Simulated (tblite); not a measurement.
## Geometry relaxation, with input and output: C$_{5}$H$_{8}$F$_{2}$SSi

C$_{5}$H$_{8}$F$_{2}$SSi, computed with GFN2-xTB geometry optimisation, gas phase (tblite 0.8.0).

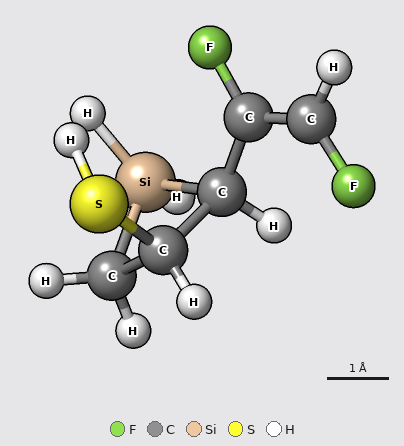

**Figure 1.** The input geometry (ball-and-stick view, seen at a tilt).

The input:
```
{"job": {"xc": "GFN2-xTB", "basis": "xTB", "kind": "relax"}, "charge": 0, "multiplicity": 1}
F      2.977800    -0.062000    -1.037300
C      2.659800     0.219300     0.235900
C      1.428800     0.464100     0.651400
F      1.203400     0.740000     1.946500
C      0.304700     0.448200    -0.314000
Si    -1.371800     1.127900     0.260700
C     -1.848200    -0.375200    -0.766500
C     -0.379300    -0.916600    -0.651600
S     -0.247600    -2.246200     0.642800
H      3.538000     0.196200     0.878800
H      0.576700     0.988500    -1.240500
H     -1.764500     2.427100    -0.331900
H     -1.653100     0.951600     1.721200
H     -2.131300    -0.106200    -1.786800
H     -2.646300    -0.990700    -0.337300
H     -0.036100    -1.332000    -1.599100
H     -0.617900    -1.521900     1.717800
```

The first line tells a small driver script what to run in tblite; the rest is the geometry in Å.

Hardware: 1 CPU thread, shared host.

Command:
```bash
OMP_NUM_THREADS=1 python <driver script> task.json out
```

What the program printed:
```
step      E/eV     max force
  0    -793.48865    1.462
  1    -793.59219    0.742
  2    -793.67348    0.552
  3    -793.70352    0.492
  4    -793.72570    0.333
  5    -793.73516    0.247
  6    -793.74404    0.202
  7    -793.75110    0.210
  8    -793.75490    0.195
  9    -793.75844    0.140
 10    -793.76169    0.190
 11    -793.76458    0.178
 12    -793.76661    0.093
 13    -793.76799    0.092
 14    -793.76919    0.091
 15    -793.77026    0.101
 16    -793.77110    0.063
 17    -793.77185    0.072
 18    -793.77267    0.076
 19    -793.77361    0.072
 20    -793.77455    0.063
 21    -793.77537    0.061
 22    -793.77607    0.062
 23    -793.77680    0.070
 24    -793.77765    0.074
 25    -793.77864    0.077
 26    -793.77970    0.099
 27    -793.78072    0.080
 28    -793.78161    0.072
 29    -793.78231    0.064
 30    -793.78281    0.049
 31    -793.78318    0.040
 32    -793.78351    0.039
 33    -793.78391    0.053
 34    -793.78453    0.080
 35    -793.78542    0.106
 36    -793.78637    0.089
 37    -793.78715    0.069
 38    -793.78781    0.064
 39    -793.78863    0.097
 40    -793.78984    0.131
 41    -793.79129    0.111
 42    -793.79257    0.087
 43    -793.79354    0.069
 44    -793.79440    0.095
 45    -793.79535    0.101
 46    -793.79628    0.062
 47    -793.79705    0.076
 48    -793.79757    0.103
 49    -793.79864    0.110
 50    -793.80017    0.095
 51    -793.80196    0.084
 52    -793.80306    0.106
 53    -793.80413    0.103
 54    -793.80562    0.097
 55    -793.80724    0.119
 56    -793.80811    0.109
 57    -793.80895    0.089
 58    -793.80968    0.065
 59    -793.81065    0.057
 60    -793.81121    0.059
 61    -793.81218    0.070
 62    -793.81289    0.076
 63    -793.81357    0.089
 64    -793.81428    0.080
 65    -793.81504    0.113
 66    -793.81622    0.079
 67    -793.81764    0.098
 68    -793.81857    0.133
 69    -793.81988    0.088
 70    -793.82161    0.092
 71    -793.82304    0.089
 72    -793.82414    0.086
 73    -793.82157    0.307
 74    -793.82612    0.085
 75    -793.82714    0.082
 76    -793.82992    0.132
 77    -793.83067    0.100
 78    -793.83190    0.091
 79    -793.83360    0.097
 80    -793.83472    0.081
 81    -793.83592    0.085
 82    -793.83768    0.112
 83    -793.83904    0.098
 84    -793.84081    0.079
 85    -793.84255    0.086
 86    -793.84408    0.089
 87    -793.84548    0.080
 88    -793.84659    0.088
 89    -793.84752    0.078
 90    -793.84838    0.081
 91    -793.84920    0.086
 92    -793.84985    0.104
 93    -793.85067    0.067
 94    -793.85138    0.060
 95    -793.85178    0.052
 96    -793.85239    0.051
 97    -793.85304    0.053
 98    -793.85365    0.052
 99    -793.85414    0.055
100    -793.85462    0.050
101    -793.85519    0.065
102    -793.85582    0.064
103    -793.85636    0.045
104    -793.85677    0.048
105    -793.85718    0.049
106    -793.85769    0.050
107    -793.85824    0.063
108    -793.85871    0.065
109    -793.85914    0.063
110    -793.85968    0.063
111    -793.86037    0.064
112    -793.86104    0.058
113    -793.86155    0.063
114    -793.86195    0.047
115    -793.86242    0.060
116    -793.86300    0.060
117    -793.86353    0.053
118    -793.86400    0.053
119    -793.86441    0.041
120    -793.86472    0.036
121    -793.86490    0.025
122    -793.86500    0.026
123    -793.86509    0.025
124    -793.86522    0.030
125    -793.86539    0.041
126    -793.86556    0.035
127    -793.86567    0.022
128    -793.86574    0.018
129    -793.86582    0.026
130    -793.86594    0.039
131    -793.86608    0.041
132    -793.86619    0.027
133    -793.86626    0.018
134    -793.86631    0.017
135    -793.86635    0.018
136    -793.86638    0.011
137    -793.86640    0.010
138    -793.86641    0.008
139    -793.86642    0.007
140    -793.86643    0.005
141    -793.86643    0.005
142    -793.86643    0.004
143    -793.86644    0.006
144    -793.86644    0.005
145    -793.86644    0.004
146    -793.86645    0.004
147    -793.86645    0.004
148    -793.86645    0.004
149    -793.86645    0.003
150    -793.86645    0.004
151    -793.86645    0.003
152    -793.86646    0.004
153    -793.86646    0.004
154    -793.86646    0.003
```

Trajectory as extended XYZ (Å, eV, eV/Å), 12 frames, from step=0 to step=154:
```
17
Properties=species:S:1:pos:R:3:forces:R:3 step=0 energy=-793.48865
F     2.9778   -0.0620   -1.0373   -0.3380   0.1010   0.1160
C     2.6598    0.2193    0.2359    1.0760  -0.1310   0.6750
C     1.4288    0.4641    0.6514    0.2060  -0.3060  -1.2960
F     1.2034    0.7400    1.9465   -0.1280  -0.0350  -0.0040
C     0.3047    0.4482   -0.3140   -0.4850   0.2320   0.4650
Si   -1.3718    1.1279    0.2607   -0.7540   1.0010   0.7520
C    -1.8482   -0.3752   -0.7665   -0.0080  -0.3210   0.2670
C    -0.3793   -0.9166   -0.6516   -0.8420   0.3360  -0.1010
S    -0.2476   -2.2462    0.6428    0.1090   0.6090  -0.4640
H     3.5380    0.1962    0.8788   -0.1530   0.0460  -0.0930
H     0.5767    0.9885   -1.2405    0.2230  -0.6040   0.3070
H    -1.7645    2.4271   -0.3319    0.1420  -0.2610   0.3040
H    -1.6531    0.9516    1.7212    0.1480   0.1970  -0.6130
H    -2.1313   -0.1062   -1.7868    0.1650  -0.3120   0.0810
H    -2.6463   -0.9907   -0.3373    0.3910  -0.2000  -0.3150
H    -0.0361   -1.3320   -1.5991    0.1830  -0.3340   0.2880
H    -0.6179   -1.5219    1.7178    0.0650  -0.0180  -0.3690
17
Properties=species:S:1:pos:R:3:forces:R:3 step=14 energy=-793.76919
F     3.0104   -0.0540   -1.0273    0.0010   0.0270  -0.0300
C     2.6960    0.1982    0.2519    0.0270  -0.0010   0.0030
C     1.4390    0.4341    0.6026    0.0590  -0.0620  -0.0090
F     1.2022    0.6787    1.9140   -0.0540  -0.0120   0.0210
C     0.2627    0.4650   -0.2939    0.0120   0.0250  -0.0080
Si   -1.4343    1.1775    0.2725    0.0060   0.0530   0.0740
C    -1.8732   -0.3849   -0.7362    0.0110  -0.0530  -0.0300
C    -0.4205   -0.8823   -0.6489   -0.0340  -0.0150  -0.0160
S    -0.1952   -2.1927    0.5997    0.0130   0.0330  -0.0110
H     3.5518    0.1911    0.9083   -0.0340  -0.0170   0.0380
H     0.5917    0.9067   -1.2371    0.0100   0.0550  -0.0410
H    -1.7733    2.4914   -0.2600    0.0000  -0.0220  -0.0190
H    -1.6669    1.0544    1.7083   -0.0050   0.0220   0.0010
H    -2.1324   -0.1593   -1.7691   -0.0180  -0.0030  -0.0430
H    -2.6074   -1.0981   -0.3727   -0.0030  -0.0050   0.0760
H    -0.0368   -1.3339   -1.5648    0.0070  -0.0290   0.0120
H    -0.6208   -1.4798    1.6426    0.0030   0.0040  -0.0180
17
Properties=species:S:1:pos:R:3:forces:R:3 step=28 energy=-793.78161
F     3.0650    0.0197   -1.0169   -0.0400   0.0290   0.0460
C     2.7002    0.1888    0.2638   -0.0190   0.0240   0.0280
C     1.4342    0.4166    0.5884   -0.0350  -0.0470  -0.0180
F     1.1499    0.5765    1.9061    0.0630   0.0020  -0.0270
C     0.2679    0.4845   -0.3216    0.0210  -0.0580  -0.0380
Si   -1.4277    1.1906    0.2653    0.0100  -0.0280  -0.0470
C    -1.8773   -0.3960   -0.7104   -0.0160   0.0240   0.0050
C    -0.4158   -0.8688   -0.6697   -0.0120   0.0140   0.0150
S    -0.1520   -2.1624    0.5890    0.0040  -0.0190  -0.0120
H     3.5251    0.1261    0.9565   -0.0190   0.0060  -0.0020
H     0.5987    0.9391   -1.2588    0.0260   0.0010   0.0050
H    -1.7771    2.4830   -0.3089   -0.0100   0.0100  -0.0100
H    -1.6575    1.1029    1.7027    0.0100   0.0210   0.0160
H    -2.1944   -0.2007   -1.7342    0.0000  -0.0100   0.0030
H    -2.5787   -1.1106   -0.2850    0.0160   0.0140   0.0040
H    -0.0473   -1.3283   -1.5893   -0.0150   0.0440   0.0260
H    -0.6201   -1.4491    1.6129    0.0160  -0.0260   0.0070
17
Properties=species:S:1:pos:R:3:forces:R:3 step=42 energy=-793.79257
F     3.0879    0.1465   -0.9791    0.0130   0.0040   0.0170
C     2.6935    0.2162    0.3019   -0.0180  -0.0060  -0.0080
C     1.4134    0.3868    0.6050    0.0020  -0.0860   0.0160
F     1.1006    0.4553    1.9234   -0.0130   0.0100  -0.0140
C     0.2762    0.4731   -0.3392    0.0010   0.0340   0.0240
Si   -1.4131    1.2319    0.2133    0.0570   0.0200   0.0340
C    -1.9016   -0.3918   -0.6722    0.0390  -0.0220   0.0170
C    -0.4379   -0.8677   -0.6833    0.0140   0.0060   0.0130
S    -0.1255   -2.2108    0.5142   -0.0220   0.0340  -0.0330
H     3.5037    0.1162    1.0075   -0.0260   0.0480  -0.0050
H     0.6683    0.9082   -1.2615   -0.0610  -0.0180  -0.0330
H    -1.7901    2.4937   -0.4154    0.0410  -0.0330  -0.0020
H    -1.5852    1.2299    1.6648   -0.0220   0.0070  -0.0500
H    -2.2784   -0.2609   -1.6866    0.0000   0.0040   0.0510
H    -2.5730   -1.0787   -0.1613    0.0040  -0.0030  -0.0260
H    -0.1054   -1.2959   -1.6302   -0.0170   0.0130   0.0080
H    -0.5404   -1.5399    1.5887    0.0070  -0.0140  -0.0080
17
Properties=species:S:1:pos:R:3:forces:R:3 step=56 energy=-793.80811
F     3.1716    0.4197   -0.8474   -0.0240   0.0160   0.0390
C     2.6787    0.3028    0.3961   -0.0330  -0.0200  -0.0020
C     1.3699    0.2906    0.6152    0.0740   0.0710   0.0350
F     0.9696    0.1729    1.9089    0.0260   0.0400  -0.0370
C     0.2897    0.4240   -0.3795    0.0300  -0.1010  -0.0280
Si   -1.3506    1.3087    0.1361    0.0120  -0.0030  -0.0220
C    -1.9440   -0.3812   -0.5364   -0.0300   0.0050   0.0040
C    -0.4963   -0.8757   -0.7186   -0.0760  -0.0590   0.0020
S    -0.0890   -2.3408    0.2954   -0.0250   0.0640  -0.0020
H     3.4409    0.2194    1.1536    0.0100  -0.0020   0.0180
H     0.7419    0.8116   -1.2936    0.0090   0.0390   0.0090
H    -1.6527    2.4695   -0.6990    0.0100  -0.0160   0.0470
H    -1.4978    1.5502    1.5686    0.0100  -0.0280  -0.0570
H    -2.4736   -0.3314   -1.4881    0.0000  -0.0390   0.0590
H    -2.5323   -1.0144    0.1275    0.0460   0.0330  -0.0390
H    -0.2823   -1.2209   -1.7328   -0.0230   0.0160   0.0560
H    -0.3509   -1.7929    1.4842   -0.0150  -0.0170  -0.0820
17
Properties=species:S:1:pos:R:3:forces:R:3 step=70 energy=-793.82161
F     3.2270    0.6483   -0.6977   -0.0660  -0.0590  -0.0090
C     2.6600    0.3764    0.4884   -0.0750   0.0220   0.0480
C     1.3442    0.2403    0.6188    0.0730  -0.0030  -0.0440
F     0.8887    0.0188    1.8817   -0.0040  -0.0090  -0.0780
C     0.3115    0.3626   -0.4281    0.0220   0.0540   0.0080
Si   -1.2871    1.3534    0.0394    0.0220  -0.0020  -0.0020
C    -1.9645   -0.3720   -0.4236    0.0000   0.0050   0.0110
C    -0.5542   -0.8913   -0.7581    0.0570   0.0720   0.0040
S    -0.0976   -2.4338    0.0927    0.0020  -0.0220   0.0340
H     3.3766    0.3017    1.2915   -0.0360   0.0160   0.0160
H     0.8175    0.7148   -1.3279    0.0180  -0.0170   0.0090
H    -1.5400    2.4563   -0.8829   -0.0220  -0.0180   0.0170
H    -1.3941    1.7187    1.4482    0.0130   0.0020  -0.0350
H    -2.6434   -0.4462   -1.2705   -0.0160   0.0230   0.0250
H    -2.4234   -0.9144    0.4020    0.0190  -0.0260  -0.0180
H    -0.4524   -1.1506   -1.8136   -0.0040   0.0030   0.0450
H    -0.2758   -1.9713    1.3299   -0.0040  -0.0410  -0.0300
17
Properties=species:S:1:pos:R:3:forces:R:3 step=84 energy=-793.84081
F     3.2124    0.8274   -0.5166   -0.0010  -0.0070  -0.0040
C     2.5843    0.4551    0.6123    0.0520   0.0210  -0.0210
C     1.2869    0.1784    0.6083   -0.0160   0.0640   0.0310
F     0.7352   -0.1643    1.8015    0.0020   0.0260  -0.0010
C     0.3468    0.3134   -0.5151   -0.0280   0.0330   0.0210
Si   -1.2023    1.4049   -0.0816    0.0210  -0.0240   0.0650
C    -1.9307   -0.3522   -0.2542   -0.0480  -0.0060  -0.0310
C    -0.5956   -0.8852   -0.7998   -0.0020   0.0130   0.0100
S    -0.0948   -2.5169   -0.1606    0.0160  -0.0560  -0.0230
H     3.2368    0.4281    1.4693   -0.0180  -0.0560   0.0290
H     0.9290    0.5995   -1.3908   -0.0230  -0.0420   0.0070
H    -1.4916    2.4054   -1.1034   -0.0200  -0.0570   0.0010
H    -1.2010    1.9257    1.2801    0.0120   0.0560  -0.0100
H    -2.7739   -0.5205   -0.9225    0.0500  -0.0130   0.0250
H    -2.1854   -0.8061    0.7058    0.0330   0.0310  -0.0650
H    -0.6409   -1.0501   -1.8766   -0.0380  -0.0040  -0.0010
H    -0.2219   -2.2305    1.1341    0.0070   0.0230  -0.0330
17
Properties=species:S:1:pos:R:3:forces:R:3 step=98 energy=-793.85365
F     3.2236    0.8797   -0.4129    0.0030  -0.0460  -0.0070
C     2.5521    0.4601    0.6728   -0.0220  -0.0050   0.0230
C     1.2568    0.1770    0.6104    0.0020   0.0070   0.0330
F     0.6623   -0.1904    1.7766    0.0190  -0.0110  -0.0060
C     0.3529    0.3122   -0.5421    0.0120  -0.0090   0.0150
Si   -1.1848    1.4203   -0.1163    0.0110   0.0270  -0.0300
C    -1.9031   -0.3485   -0.1654    0.0080   0.0250  -0.0090
C    -0.6122   -0.8666   -0.8147    0.0020  -0.0240   0.0060
S    -0.0891   -2.5375   -0.3054    0.0200  -0.0230  -0.0130
H     3.1632    0.3946    1.5589   -0.0060   0.0020  -0.0090
H     0.9628    0.5556   -1.4091    0.0020   0.0460  -0.0240
H    -1.5603    2.2945   -1.2220   -0.0040  -0.0080   0.0040
H    -1.0804    2.0931    1.1714   -0.0390   0.0000   0.0080
H    -2.7952   -0.5554   -0.7499   -0.0350   0.0010  -0.0040
H    -2.0555   -0.7781    0.8238    0.0220   0.0010   0.0210
H    -0.7357   -0.9691   -1.8931   -0.0140  -0.0040  -0.0090
H    -0.1644   -2.3295    1.0071    0.0190   0.0210   0.0020
17
Properties=species:S:1:pos:R:3:forces:R:3 step=112 energy=-793.86104
F     3.2496    0.7738   -0.3887   -0.0130  -0.0020   0.0120
C     2.5456    0.4072    0.6951   -0.0190   0.0010  -0.0070
C     1.2400    0.1804    0.6219   -0.0290   0.0100  -0.0440
F     0.6250   -0.1729    1.7806   -0.0110   0.0290   0.0490
C     0.3496    0.3377   -0.5405   -0.0150   0.0160  -0.0390
Si   -1.2051    1.4370   -0.1415    0.0160  -0.0070   0.0220
C    -1.8884   -0.3437   -0.1327    0.0180  -0.0500   0.0170
C    -0.6142   -0.8408   -0.8282    0.0210   0.0100   0.0070
S    -0.0532   -2.5136   -0.3689   -0.0010  -0.0320  -0.0240
H     3.1401    0.3336    1.5916    0.0080  -0.0240  -0.0100
H     0.9687    0.5914   -1.3986    0.0090   0.0140  -0.0090
H    -1.6155    2.2470   -1.2819    0.0220   0.0180  -0.0100
H    -1.1461    2.1542    1.1240    0.0040   0.0100   0.0060
H    -2.8084   -0.5887   -0.6559   -0.0050  -0.0080  -0.0260
H    -1.9644   -0.7551    0.8733   -0.0160   0.0050   0.0200
H    -0.7647   -0.9176   -1.9063    0.0050   0.0070   0.0260
H    -0.0656   -2.3179    0.9470    0.0070   0.0030   0.0110
17
Properties=species:S:1:pos:R:3:forces:R:3 step=126 energy=-793.86556
F     3.2462    0.6513   -0.4205    0.0150  -0.0140   0.0080
C     2.5421    0.3494    0.6824    0.0080   0.0040  -0.0120
C     1.2236    0.2123    0.6310    0.0020   0.0080   0.0130
F     0.5981   -0.0706    1.8049    0.0020   0.0010  -0.0020
C     0.3362    0.3772   -0.5319    0.0080  -0.0060   0.0010
Si   -1.2384    1.4388   -0.1304    0.0020  -0.0030   0.0050
C    -1.8873   -0.3572   -0.1385   -0.0030   0.0090  -0.0090
C    -0.5977   -0.8237   -0.8251   -0.0030  -0.0100  -0.0060
S    -0.0033   -2.4849   -0.3644    0.0120  -0.0070   0.0320
H     3.1511    0.2442    1.5664   -0.0180   0.0110  -0.0050
H     0.9551    0.6452   -1.3861    0.0050   0.0020  -0.0030
H    -1.6289    2.2531   -1.2753   -0.0110   0.0140  -0.0030
H    -1.2107    2.1513    1.1393    0.0060  -0.0040  -0.0050
H    -2.7948   -0.6181   -0.6771    0.0020   0.0000   0.0100
H    -1.9672   -0.7705    0.8662   -0.0160  -0.0170   0.0060
H    -0.7393   -0.9068   -1.9029   -0.0080   0.0150  -0.0090
H     0.0082   -2.2789    0.9521   -0.0010  -0.0050  -0.0230
17
Properties=species:S:1:pos:R:3:forces:R:3 step=140 energy=-793.86643
F     3.2597    0.5968   -0.4274    0.0020   0.0020   0.0000
C     2.5437    0.3373    0.6779    0.0000   0.0010   0.0000
C     1.2229    0.2250    0.6282    0.0000  -0.0010   0.0010
F     0.5945   -0.0267    1.8081   -0.0040   0.0000   0.0000
C     0.3342    0.3844   -0.5348    0.0030  -0.0020   0.0000
Si   -1.2447    1.4362   -0.1240    0.0030  -0.0010  -0.0020
C    -1.8870   -0.3625   -0.1417    0.0000   0.0010   0.0010
C    -0.5939   -0.8218   -0.8277    0.0000  -0.0010   0.0020
S     0.0127   -2.4773   -0.3607    0.0000   0.0000  -0.0030
H     3.1450    0.2432    1.5681   -0.0020  -0.0020  -0.0010
H     0.9516    0.6553   -1.3893    0.0000  -0.0010  -0.0030
H    -1.6493    2.2604   -1.2578   -0.0020  -0.0010   0.0020
H    -1.2083    2.1404    1.1497   -0.0010  -0.0010   0.0020
H    -2.7917   -0.6214   -0.6857    0.0000   0.0020  -0.0010
H    -1.9734   -0.7855    0.8590    0.0000   0.0030   0.0000
H    -0.7352   -0.9048   -1.9058   -0.0010   0.0000   0.0000
H     0.0121   -2.2671    0.9540    0.0030   0.0010   0.0040
17
Properties=species:S:1:pos:R:3:forces:R:3 step=154 energy=-793.86646
F     3.2610    0.5980   -0.4254    0.0000   0.0000  -0.0010
C     2.5432    0.3373    0.6784    0.0000   0.0000   0.0000
C     1.2225    0.2251    0.6269   -0.0010  -0.0030  -0.0010
F     0.5924   -0.0266    1.8060   -0.0010   0.0000   0.0010
C     0.3346    0.3839   -0.5367   -0.0010   0.0000   0.0000
Si   -1.2436    1.4365   -0.1245   -0.0010   0.0000   0.0010
C    -1.8869   -0.3617   -0.1415    0.0000   0.0000   0.0000
C    -0.5943   -0.8222   -0.8277    0.0000   0.0000   0.0000
S     0.0127   -2.4774   -0.3602    0.0000   0.0000   0.0030
H     3.1429    0.2419    1.5695    0.0000   0.0010   0.0010
H     0.9521    0.6534   -1.3918   -0.0010   0.0000   0.0010
H    -1.6510    2.2617   -1.2564    0.0010   0.0000   0.0010
H    -1.2074    2.1381    1.1509    0.0010   0.0000  -0.0010
H    -2.7919   -0.6196   -0.6855    0.0010   0.0000  -0.0010
H    -1.9739   -0.7841    0.8593    0.0000   0.0000   0.0000
H    -0.7366   -0.9064   -1.9055    0.0000   0.0010   0.0000
H     0.0172   -2.2658    0.9546    0.0010   0.0010  -0.0020
```

Key numbers:

```tsv
quantity	value
outcome	converged
total energy	−793.8665 eV
wall time	1.1 s
peak memory	0.18 GiB
```

Hardware used: one thread of Arm Neoverse V2. The machine was shared with other jobs.
